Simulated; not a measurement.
```sh
dft run in.yaml --threads 2 --pin off --events-out ev --progress --plain --max-ram 4352MiB
```

```yaml
crystal:
  periodic: [false, false, false]
  atoms:
    - {symbol: O, position_ang: [2.828906, -0.735800, 0.040185]}
    - {symbol: C, position_ang: [0.003984, 0.161403, 0.065221]}
    - {symbol: Se, position_ang: [1.384228, -0.538142, 0.882023]}
    - {symbol: H, position_ang: [0.276948, 0.403377, -0.980462]}
basis:
  gaussian: {orbitals: "def2-TZVPPD.json"}
total_charge: -1
hamiltonian: {xc: pbe, dispersion: d4}
```

Work out the structure from the coordinates.

The species is CHOSe⁻. This geometry has Cs symmetry. All atoms lie on one plane. Coordination: 1 C bent; 1 Se bent.

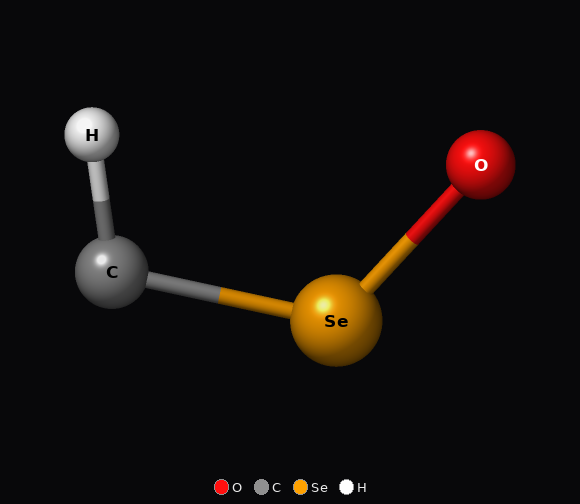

Timing: the PBE-D4/def2-TZVPPD run behind this (4 atoms in its input) needed 1.6 s on 2 threads of Arm Neoverse V2. The host was shared, and the program was a development build.
